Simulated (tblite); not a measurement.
# Geometry relaxation of AlHCl2

The run: geometry relaxation of AlHCl2 (16603-84-2), SMILES [Cl][AlH][Cl]. Method and program: GFN2-xTB geometry optimisation, gas phase (tblite 0.8.0).

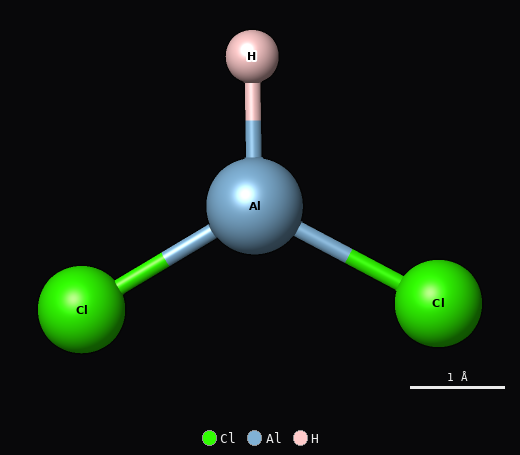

Fig. 1: The input geometry (ball-and-stick view, seen at a tilt). Sticks mark near contacts. Bond lengths as drawn: Al–Cl 2.18 to 2.24 Å and Al–H 1.61 Å.

**The input**
```
{"job": {"kind": "relax", "xc": "GFN2-xTB", "basis": "xTB"}, "charge": 0, "multiplicity": 1}
Cl    -1.897200    -0.951200    -0.031600
Al    -0.011300     0.146400     0.065000
Cl     1.943900    -0.935900    -0.023200
H     -0.015000     1.750200    -0.056000
```

The first line tells a small driver script what to run in tblite; the rest is the geometry in Å.

Launched with:
```bash
OMP_NUM_THREADS=1 python <driver script> task.json out
```

**What the program printed**
```
step      E/eV     max force
  0    -294.01179    2.310
  1    -294.17582    2.038
  2    -294.36840    2.722
  3    -294.51158    0.713
  4    -294.54376    0.545
  5    -294.55714    0.358
  6    -294.56004    0.167
  7    -294.56094    0.091
  8    -294.56114    0.089
  9    -294.56187    0.068
 10    -294.56201    0.037
 11    -294.56205    0.014
 12    -294.56206    0.015
 13    -294.56210    0.025
 14    -294.56215    0.032
 15    -294.56219    0.026
 16    -294.56221    0.010
 17    -294.56221    0.003
```

**Trajectory as extended XYZ (Å, eV, eV/Å), 18 frames, from step=0 to step=17**
```
4
Properties=species:S:1:pos:R:3:forces:R:3 step=0 energy=-294.01179
Cl   -1.8972   -0.9512   -0.0316    1.7490   1.0240   0.1890
Al   -0.0113    0.1464    0.0650    0.2570  -1.2320  -0.5760
Cl    1.9439   -0.9359   -0.0232   -2.0110   1.1220   0.1870
H    -0.0150    1.7502   -0.0560    0.0060  -0.9140   0.2010
4
Properties=species:S:1:pos:R:3:forces:R:3 step=1 energy=-294.17582
Cl   -1.8722   -0.9366   -0.0289    1.5070   0.8670   0.1620
Al   -0.0076    0.1288    0.0568    0.2630  -0.9060  -0.5070
Cl    1.9152   -0.9198   -0.0205   -1.7790   0.9800   0.1620
H    -0.0149    1.7372   -0.0531    0.0090  -0.9410   0.1840
4
Properties=species:S:1:pos:R:3:forces:R:3 step=2 energy=-294.36840
Cl   -1.7242   -0.8514   -0.0130   -1.4010  -0.7100   0.0180
Al    0.0181    0.0393    0.0070   -0.8290   2.5910  -0.0960
Cl    1.7406   -0.8236   -0.0046    2.1940  -1.0750   0.0200
H    -0.0140    1.6453   -0.0351    0.0360  -0.8070   0.0580
4
Properties=species:S:1:pos:R:3:forces:R:3 step=3 energy=-294.51158
Cl   -1.7941   -0.8909   -0.0193    0.4120   0.2350   0.0710
Al    0.0017    0.0935    0.0265    0.1910   0.1200  -0.2470
Cl    1.8270   -0.8702   -0.0109   -0.6200   0.3450   0.0730
H    -0.0141    1.6771   -0.0420    0.0170  -0.7000   0.1040
4
Properties=species:S:1:pos:R:3:forces:R:3 step=4 energy=-294.54376
Cl   -1.7759   -0.8803   -0.0167    0.0920   0.0610   0.0510
Al    0.0049    0.0900    0.0181    0.0820   0.3550  -0.1820
Cl    1.8053   -0.8579   -0.0083   -0.1920   0.1220   0.0520
H    -0.0138    1.6577   -0.0388    0.0180  -0.5390   0.0790
4
Properties=species:S:1:pos:R:3:forces:R:3 step=5 energy=-294.55714
Cl   -1.7621   -0.8718   -0.0138   -0.1190  -0.0500   0.0330
Al    0.0079    0.0950    0.0085   -0.0590   0.3340  -0.1160
Cl    1.7878   -0.8476   -0.0054    0.1620  -0.0600   0.0340
H    -0.0132    1.6340   -0.0350    0.0160  -0.2240   0.0490
4
Properties=species:S:1:pos:R:3:forces:R:3 step=6 energy=-294.56004
Cl   -1.7621   -0.8715   -0.0129   -0.0800  -0.0270   0.0290
Al    0.0076    0.1012    0.0053   -0.0490   0.1270  -0.0960
Cl    1.7878   -0.8470   -0.0045    0.1160  -0.0350   0.0290
H    -0.0128    1.6269   -0.0336    0.0130  -0.0650   0.0380
4
Properties=species:S:1:pos:R:3:forces:R:3 step=7 energy=-294.56094
Cl   -1.7641   -0.8722   -0.0121   -0.0240   0.0040   0.0250
Al    0.0067    0.1054    0.0025   -0.0130  -0.0410  -0.0800
Cl    1.7903   -0.8477   -0.0037    0.0260   0.0130   0.0250
H    -0.0125    1.6240   -0.0325    0.0110   0.0250   0.0310
4
Properties=species:S:1:pos:R:3:forces:R:3 step=8 energy=-294.56114
Cl   -1.7648   -0.8722   -0.0116   -0.0160   0.0080   0.0220
Al    0.0063    0.1054    0.0009   -0.0020  -0.0540  -0.0710
Cl    1.7912   -0.8476   -0.0032    0.0090   0.0210   0.0220
H    -0.0123    1.6240   -0.0319    0.0100   0.0260   0.0270
4
Properties=species:S:1:pos:R:3:forces:R:3 step=9 energy=-294.56187
Cl   -1.7680   -0.8718   -0.0085   -0.0010   0.0130   0.0050
Al    0.0050    0.1037   -0.0094    0.0280  -0.0600  -0.0160
Cl    1.7943   -0.8460    0.0000   -0.0340   0.0370   0.0050
H    -0.0109    1.6237   -0.0279    0.0060   0.0100   0.0060
4
Properties=species:S:1:pos:R:3:forces:R:3 step=10 energy=-294.56201
Cl   -1.7687   -0.8713   -0.0073   -0.0060   0.0090  -0.0010
Al    0.0050    0.1022   -0.0130    0.0180  -0.0320   0.0040
Cl    1.7945   -0.8447    0.0011   -0.0170   0.0260  -0.0010
H    -0.0103    1.6234   -0.0264    0.0050  -0.0030  -0.0010
4
Properties=species:S:1:pos:R:3:forces:R:3 step=11 energy=-294.56205
Cl   -1.7688   -0.8709   -0.0070   -0.0110   0.0050  -0.0030
Al    0.0052    0.1013   -0.0141    0.0010  -0.0080   0.0090
Cl    1.7942   -0.8438    0.0014    0.0050   0.0130  -0.0030
H    -0.0101    1.6230   -0.0260    0.0050  -0.0100  -0.0030
4
Properties=species:S:1:pos:R:3:forces:R:3 step=12 energy=-294.56206
Cl   -1.7690   -0.8707   -0.0070   -0.0110   0.0050  -0.0030
Al    0.0053    0.1009   -0.0140   -0.0050  -0.0020   0.0090
Cl    1.7941   -0.8434    0.0014    0.0120   0.0080  -0.0030
H    -0.0100    1.6228   -0.0260    0.0050  -0.0110  -0.0030
4
Properties=species:S:1:pos:R:3:forces:R:3 step=13 energy=-294.56210
Cl   -1.7699   -0.8701   -0.0071   -0.0090   0.0040  -0.0020
Al    0.0054    0.0998   -0.0137   -0.0190   0.0090   0.0070
Cl    1.7945   -0.8421    0.0013    0.0250  -0.0010  -0.0020
H    -0.0095    1.6219   -0.0262    0.0040  -0.0130  -0.0030
4
Properties=species:S:1:pos:R:3:forces:R:3 step=14 energy=-294.56215
Cl   -1.7717   -0.8691   -0.0073   -0.0050   0.0040  -0.0010
Al    0.0052    0.0983   -0.0131   -0.0280   0.0160   0.0040
Cl    1.7956   -0.8400    0.0011    0.0310  -0.0090  -0.0010
H    -0.0086    1.6204   -0.0264    0.0020  -0.0110  -0.0020
4
Properties=species:S:1:pos:R:3:forces:R:3 step=15 energy=-294.56219
Cl   -1.7740   -0.8679   -0.0075    0.0010   0.0030   0.0000
Al    0.0045    0.0966   -0.0124   -0.0230   0.0130   0.0000
Cl    1.7974   -0.8376    0.0009    0.0230  -0.0100   0.0000
H    -0.0075    1.6184   -0.0266   -0.0010  -0.0060   0.0000
4
Properties=species:S:1:pos:R:3:forces:R:3 step=16 energy=-294.56221
Cl   -1.7751   -0.8673   -0.0076    0.0020   0.0020   0.0000
Al    0.0040    0.0960   -0.0122   -0.0080   0.0050  -0.0010
Cl    1.7986   -0.8367    0.0008    0.0090  -0.0050   0.0000
H    -0.0070    1.6175   -0.0267   -0.0030  -0.0020   0.0000
4
Properties=species:S:1:pos:R:3:forces:R:3 step=17 energy=-294.56221
Cl   -1.7751   -0.8673   -0.0076    0.0010   0.0020   0.0000
Al    0.0039    0.0961   -0.0122    0.0000   0.0000   0.0000
Cl    1.7988   -0.8368    0.0008    0.0020  -0.0020   0.0000
H    -0.0071    1.6175   -0.0266   -0.0030   0.0000   0.0000
```

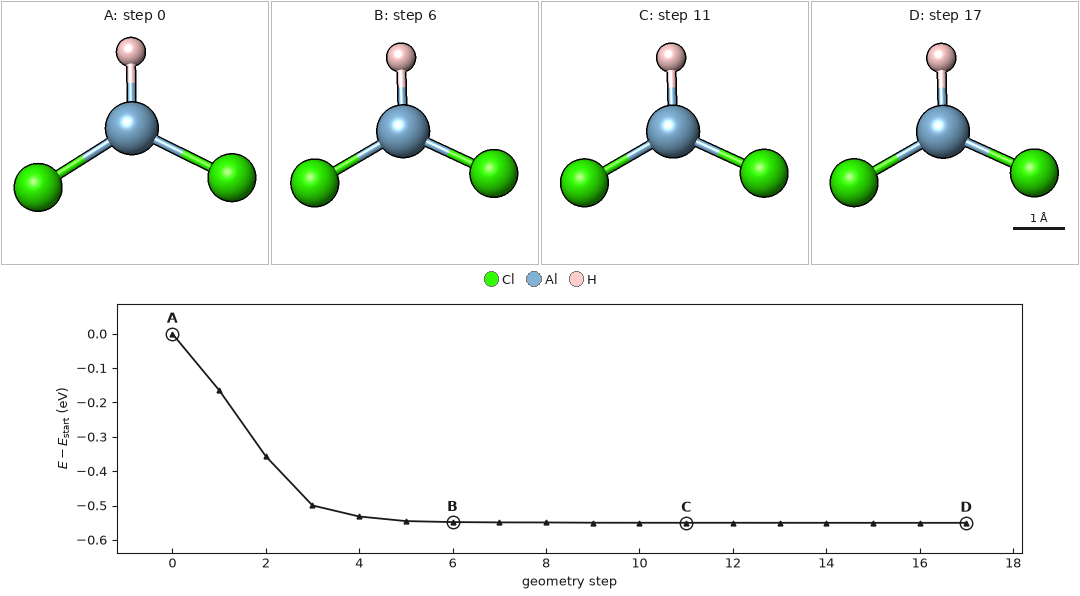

Fig. 2: Frames of the relaxation (ball-and-stick view, seen at a tilt) above the curves, on which the letters mark them (steps are counted from 0).

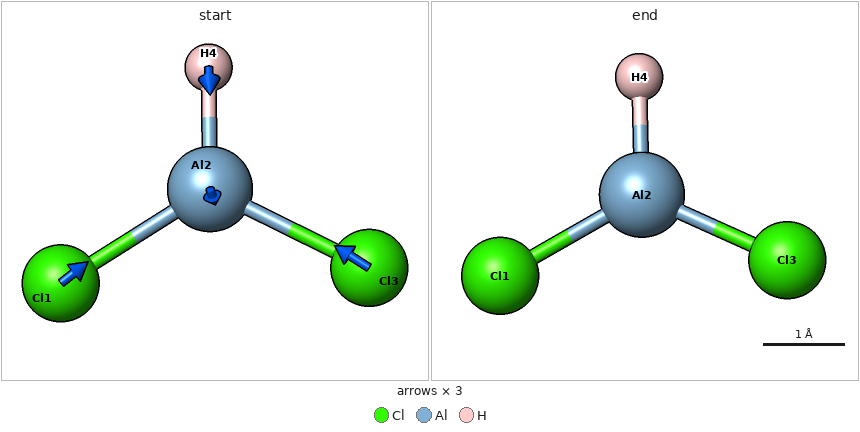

Fig. 3: Before (left) and after (right) the relaxation, at one scale (ball-and-stick view, seen at a tilt). The blue arrows give the displacements, magnified 3 times. The largest move after the best rigid fit is that of Cl3, 0.18 Å. Largest moves by element: Cl 0.18 Å, H 0.14 Å, Al 0.09 Å. Among the contacts that change: Al2–Cl3 2.237 → 2.023 Å, Cl1–Al2 2.184 → 2.023 Å, Al2–H4 1.608 → 1.522 Å. Among the angles that change: Cl1–Al2–Cl3 120.7° → 124.1°. Over 17 geometry steps the energy falls by 0.550 eV. Largest force component: 2 eV/Å at the start, 0.003 eV/Å at the end. (Atoms are counted from 1 in the order of the input.)

**Key numbers**

- outcome: converged
- total energy: −294.5622 eV
- hardware: 1 CPU thread, shared host
- peak memory: 0.19 GiB

Run time: the GFN2-xTB geometry optimisation behind this (4 atoms in its input) took 0.09 s (wall time) on one thread of Intel Xeon Platinum 8259CL. The machine was shared with other jobs.
